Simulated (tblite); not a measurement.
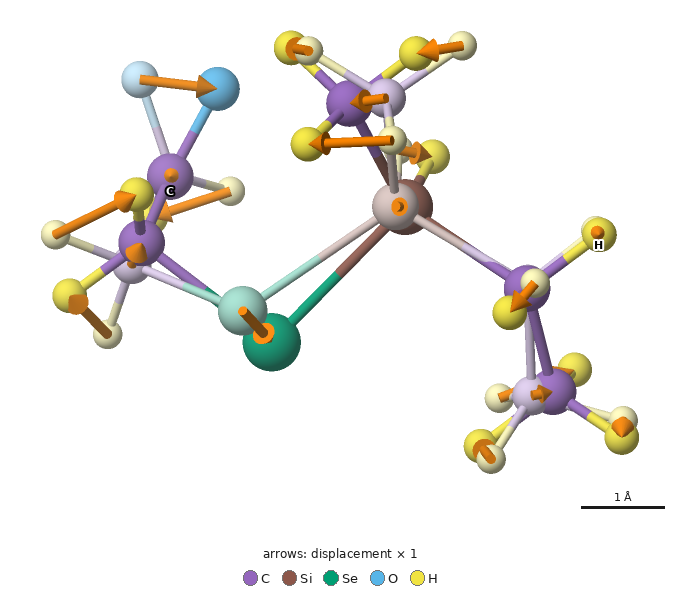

A relaxation of C5H12OSeSi. The starting structure is drawn faded, the final one solid; orange arrows show the displacements, at their true length. The two geometries are superimposed by the best rigid fit.

The picture is a ball-and-stick view, seen at a tilt.

The calculation used tblite 0.8.0, GFN2-xTB geometry optimisation, gas phase. 

Atoms of which element are displaced furthest, and by how much?

Hydrogen: up to 1.39 Å, against 0.95 Å for oxygen.

Describe the change and its energy.

After 164 geometry steps the energy has fallen by 19.9 kcal/mol. An H atom moves most after the best rigid fit: 1.39 Å. Largest moves by element: H 1.39 Å, O 0.95 Å, Se 0.88 Å, C 0.56 Å, Si 0.25 Å. Some distances before and after: Se–Si 2.240 → 2.334 Å, C–H 1.143 → 1.088 Å, C–Se 1.927 → 1.981 Å, C–C 1.486 → 1.523 Å. Among the angles between lasting bonds that change: Si–Se–C 113.1° → 97.8°, Se–C–C 112.8° → 101.1°, C–Si–Se 114.2° → 103.9°. Among other motions, groups turn about C–Se by about 60°, Se–Si by about 55°, C–C by about 20°.

The GFN2-xTB geometry optimisation behind this (20 atoms in its input) needed 2.6 s on one thread of Arm Neoverse N1, with a peak memory of 0.18 GiB. The host was shared with other jobs, which can slow a run.
